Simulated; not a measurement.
# C2H2OSe: rigid scan of one bond length from a Python script

Aim: a rigid scan of one bond length, for C2H2OSe, run from a script.

All numbers are computed with an electronic-structure code, driven from Python. Level of theory: B3LYP/def2-SVP.

**1. The system**

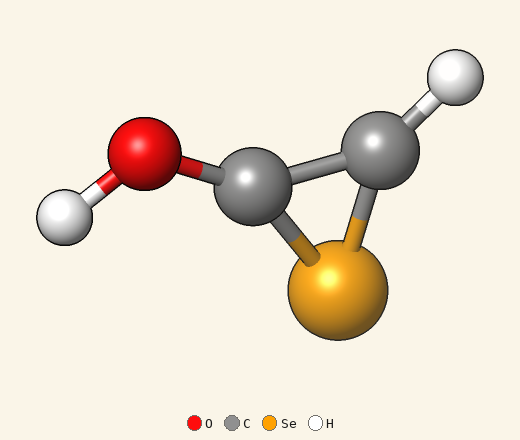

The structure that the script starts from, seen from a chosen angle (oxygen red, carbon grey, selenium orange, hydrogen white).

The script holds or builds the structure itself.

**2. Script**

File scan_c2h2ose.py:

```python
# -*- coding: utf-8 -*-
"""Stretching a bond of C2H2OSe, the rest held rigid."""

import dft as az
from ase import Atoms
import matplotlib.pyplot as plt
import numpy as np

atoms = Atoms(["O", "C", "C", "Se", "H", "H"], positions=[
    (0.0449, 1.3231, -0.7678),
    (-0.107, 0.1453, -0.1258),
    (0.5255, -0.8603, 0.6691),
    (-1.0849, -1.2473, 0.2898),
    (-0.7997, 1.7353, -1.2943),
    (1.4633, -1.1601, 1.1829),
])
geometry = az.Crystal.molecule_from_ase(atoms)

symbols = [site.symbol for site in geometry.cartesian_sites]
start = np.array([site.position_ang for site in geometry.cartesian_sites])
axis = (start[0] - start[1]) / np.linalg.norm(start[0] - start[1])
moving = [0, 4]
lengths, energies = [1.188, 1.242, 1.296, 1.35, 1.404, 1.458, 1.512, 1.593], []
for length in lengths:
    xyz = start.copy()
    xyz[moving] += (length - np.linalg.norm(start[0] - start[1])) * axis
    point = az.Crystal.molecule()
    for symbol, place in zip(symbols, xyz):
        point = point.atom(symbol, place.tolist())
    base = (
        point.calculation()
        .basis(gaussian="def2-SVP")
        .functional("b3lyp")
    )
    r = base.run(threads=1).report
    energies.append(r["free_energy_ev"])
    print(f"r = {length:6.3f} A  E = {energies[-1]:.5f} eV  <S^2> = {abs(r['mean_field']['state']['spin_squared']):.3f}")

# quartic fit about the minimum
fit = np.polynomial.Polynomial.fit(lengths, np.array(energies) - min(energies), 4).convert()
roots = [r.real for r in fit.deriv().roots() if abs(r.imag) < 1e-9 and fit.deriv(2)(r.real) > 0]
r_e = min(roots, key=lambda r: abs(r - lengths[int(np.argmin(energies))]))
print(f"minimum of the fit at {r_e:.4f} A, force constant {fit.deriv(2)(r_e):.2f} eV/A^2")
plt.figure(figsize=(4.5, 3))
plt.plot(lengths, np.array(energies) - min(energies), "o-")
plt.xlabel("bond length (A)")
plt.ylabel("E - E(min) (eV)")
plt.tight_layout()
plt.savefig("scan.png", dpi=100)
```

**3. Launch**

Run with:

```
$ python scan_c2h2ose.py
```

Standard output:

```text
r =  1.188 A  E = -69487.11329 eV  <S^2> = 0.000
r =  1.242 A  E = -69487.45337 eV  <S^2> = 0.000
r =  1.296 A  E = -69487.56999 eV  <S^2> = 0.000
r =  1.350 A  E = -69487.52723 eV  <S^2> = 0.000
r =  1.404 A  E = -69487.37286 eV  <S^2> = 0.000
r =  1.458 A  E = -69487.14258 eV  <S^2> = 0.000
r =  1.512 A  E = -69486.86284 eV  <S^2> = 0.000
r =  1.593 A  E = -69486.39174 eV  <S^2> = 0.000
minimum of the fit at 1.3060 A, force constant 51.64 eV/A^2
```

Run time: 20 s. Hardware: 1 thread of Arm Neoverse V1, shared host; peak memory 0.27 GiB.

**4. What each run gave**

The 8 runs, in the order started:

```csv
run,distance (Å),energy from run 3 (eV),SCF cycles,CPU time (s)
1,1.19,0.4567,20,2.5
2,1.24,0.1166,17,2.4
3,1.30,0.0000,18,2.4
4,1.35,0.0428,18,2.4
5,1.40,0.1971,18,2.4
6,1.46,0.4274,18,2.3
7,1.51,0.7071,18,2.4
8,1.59,1.1783,18,2.4
```

**5. Summary of results**

```
                        quantity     value
bond length at the fit's minimum  1.3060 Å
                   runs compared         8
                 range of energy  1.178 eV
      lowest point, distance (Å)      1.30
```

**Reading.** The lowest point, at 1.30, lies inside the range. The ends stand 0.457 and 1.18 eV above it. The distance scanned is the script's pair 1, 0. Caveats:
- The rest of the molecule is held rigid at a force-field or estimated start geometry, and the basis set is modest; single-reference methods fail as a bond breaks.
- b3lyp holds the VWN-RPA fit, as in Gaussian; the form of ORCA and Turbomole is b3lyp5.
- The orbitals are restricted, so S² is zero by construction.
